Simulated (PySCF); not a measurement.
```yaml
atoms:
  - { symbol: C, position_ang: [-2.6467, 1.8043, 0.2672] }
  - { symbol: C, position_ang: [-1.9525, 0.7797, 0.7511] }
  - { symbol: C, position_ang: [-0.9282, 0.0225, 0.0491] }
  - { symbol: C, position_ang: [-0.4567, -1.1296, 0.5496] }
  - { symbol: Si, position_ang: [-0.9487, -1.9658, 2.1595] }
  - { symbol: C, position_ang: [-0.4433, 0.5596, -1.2781] }
  - { symbol: C, position_ang: [0.9639, 0.1029, -1.6335] }
  - { symbol: O, position_ang: [1.2336, -0.5308, -2.6306] }
  - { symbol: N, position_ang: [1.8976, 0.5139, -0.7440] }
  - { symbol: C, position_ang: [3.2890, 0.1540, -0.8576] }
  - { symbol: H, position_ang: [-3.4009, 2.2956, 0.8578] }
  - { symbol: H, position_ang: [-2.5110, 2.1864, -0.7306] }
  - { symbol: H, position_ang: [-2.1588, 0.4313, 1.7547] }
  - { symbol: H, position_ang: [0.2780, -1.6570, -0.0480] }
  - { symbol: H, position_ang: [-2.3862, -2.2451, 2.2017] }
  - { symbol: H, position_ang: [-0.5910, -1.1063, 3.2963] }
  - { symbol: H, position_ang: [-0.2019, -3.2201, 2.2543] }
  - { symbol: H, position_ang: [-1.1141, 0.2269, -2.0743] }
  - { symbol: H, position_ang: [-0.4492, 1.6520, -1.2638] }
  - { symbol: H, position_ang: [1.6000, 0.9772, 0.0998] }
  - { symbol: H, position_ang: [3.9189, 1.0437, -0.8071] }
  - { symbol: H, position_ang: [3.4198, -0.3297, -1.8246] }
  - { symbol: H, position_ang: [3.5836, -0.5387, -0.0657] }
```

Geometry: GFN2-xTB.

Method: PBE0/pcSseg-1, SCF density, gas phase, non-relativistic (PySCF).

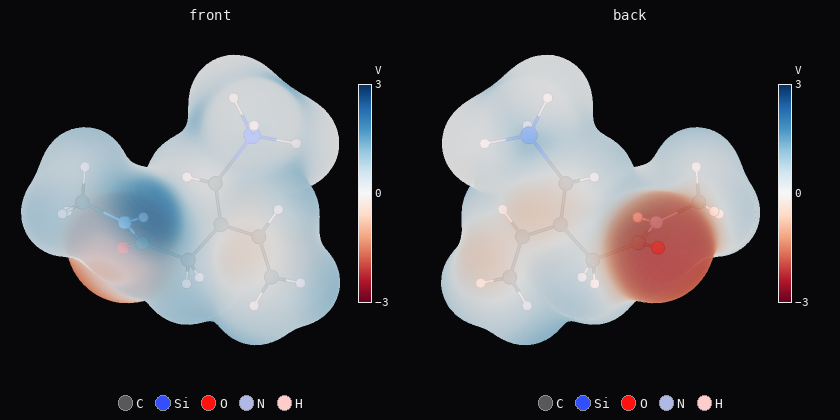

C$_{7}$H$_{13}$NOSi. The molecular electrostatic potential painted on the density surface at 0.002 e/bohr³, seen from the front and from behind; red is negative and blue positive.

Q: Describe the electrostatic potential map.

A: The most negative region (about −2.1 V) lies over O8, the most positive (about +1.9 V) over H20. O8 is a likely acceptor of a hydrogen bond.

Q: What dipole moment does the calculation give?

A: Its dipole moment is 3.48 D.

Cost: the PBE0/pcSseg-1 NMR shielding run behind this (23 atoms in its input) took 2.2 min of wall time on one thread of Arm Neoverse N1, with a peak memory of 1.2 GiB. The host was shared, so the time is rough.
